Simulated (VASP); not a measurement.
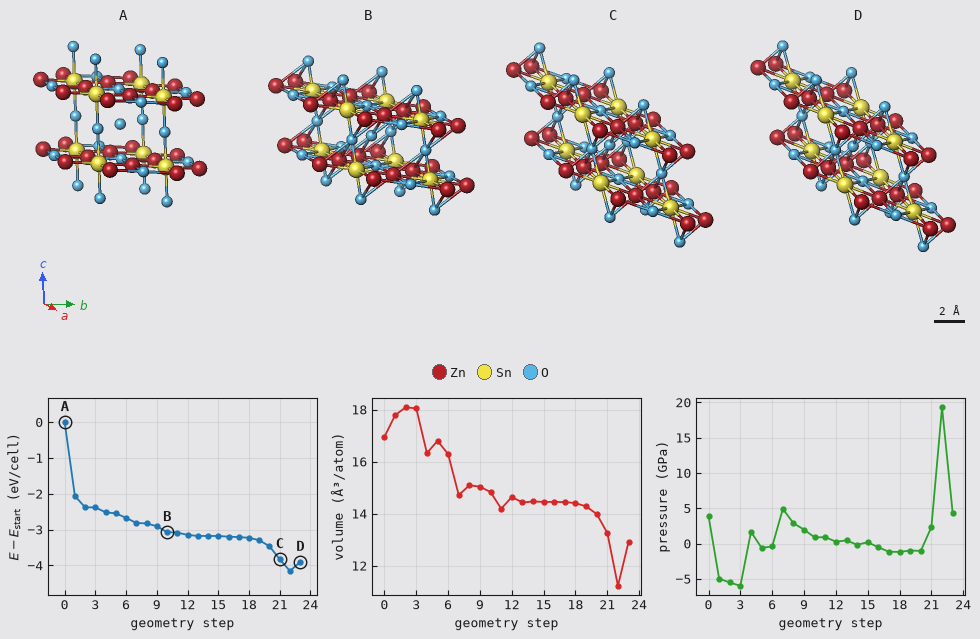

Frames of a relaxation of crystalline Zn2SnO3 (a generated structure, set up in C2/m), marked on the history of the run. The picture is a ball-and-stick view of the cell of the calculation, seen slightly off an axis.

The run lets cell and atoms move.

These are results of VASP 6.6.1, Kohn-Sham DFT of a periodic cell, PBE, VASP PAW PBE potentials, recommended, not measurements.

Input file:
```
SYSTEM = Zn2SnO3
PREC = Normal
ENCUT = 520
EDIFF = 1E-4
ISMEAR = 0
SIGMA = 0.15
LREAL = .False.
LASPH = .True.
NELM = 60
ALGO = Fast
ISIF = 3
LWAVE = .False.
LCHARG = .False.
GGA = PE
IBRION = 2
NSW = 24
EDIFFG = -0.08
```

Run as
```bash
cat potpaw_PBE.64/Zn/POTCAR potpaw_PBE.64/Sn_d/POTCAR potpaw_PBE.64/O/POTCAR > POTCAR
mpirun -np 1 vasp_std > vasp.out
```

> Describe the path.

The relaxation stopped without meeting its thresholds, so the last structure isn't shown to be converged. The atoms keep their places relative to the cell (all moves are under 0.005 Å). The volume changes by −23.8 %, with a = b 4.662 → 5.046 Å (+8.2 %), c 4.788 → 4.958 Å (+3.6 %), α 95.7° → 126.5°, β 95.7° → 126.5°, γ 80.4° → 56.2°. Some distances before and after: O–Zn 3.172 → 2.252 Å, Zn–Zn 3.010 → 2.376 Å, O–Sn 3.010 → 2.376 Å, Sn–Zn 2.331 → 2.523 Å. New near contacts form, among them: O–Zn (3.17 → 2.25 Å). Among the angles between lasting bonds that change: Zn–Sn–O 95.7° → 126.5°, Zn–Sn–Zn 99.6° → 123.8°, Zn–Sn–Zn 80.4° → 56.2°. The space group stays C2/m (No. 12). Over 23 geometry steps the energy falls by 3.902 eV per cell of the calculation. All forces vanish by symmetry, so only the cell relaxes. Pressure: 3.90 GPa at the start and 4.39 GPa at the end. The volume changes by over a tenth within one run on a fixed set of plane waves, so the end point should be relaxed again from the new cell. It ran on 1 thread of Intel(R) Xeon(R) 6975P-C (Granite Rapids) (shared host). From step 0 to 10: volume −12.5 %, energy −3.070 eV per cell of the calculation. From step 10 to 21: volume −10.6 %, energy −0.755 eV per cell of the calculation. From step 21 to 23: volume −2.6 %, energy −76.0 meV per cell of the calculation.

```
step  E − E(0), meV/atom  pressure, GPa  volume, Å³/atom
   0                0.00           3.90           16.956
   1             -343.43          -4.98           17.782
   2             -396.40          -5.49           18.090
   3             -396.34          -5.99           18.047
   4             -419.49           1.68           16.328
   5             -424.31          -0.60           16.802
   6             -445.16          -0.39           16.289
   7             -468.98           4.93           14.714
   8             -471.27           2.89           15.092
   9             -484.09           1.99           15.039
  10             -511.71           0.88           14.829
  11             -513.68           0.92           14.192
  12             -524.58           0.28           14.641
  13             -529.31           0.46           14.431
  14             -529.41          -0.16           14.471
  15             -529.45           0.20           14.454
  16             -532.75          -0.51           14.454
  17             -534.69          -1.15           14.447
  18             -537.87          -1.17           14.408
  19             -549.08          -0.97           14.280
  20             -577.45          -1.03           13.988
  21             -637.61           2.36           13.258
  22             -692.52          19.32           11.226
  23             -650.28           4.39           12.914
```

The PBE cell relaxation behind this (6 atoms in its input) lasted 3 min of wall time on one MPI rank of Intel Xeon 6975P-C (Granite Rapids). The machine was shared, so the time is rough.
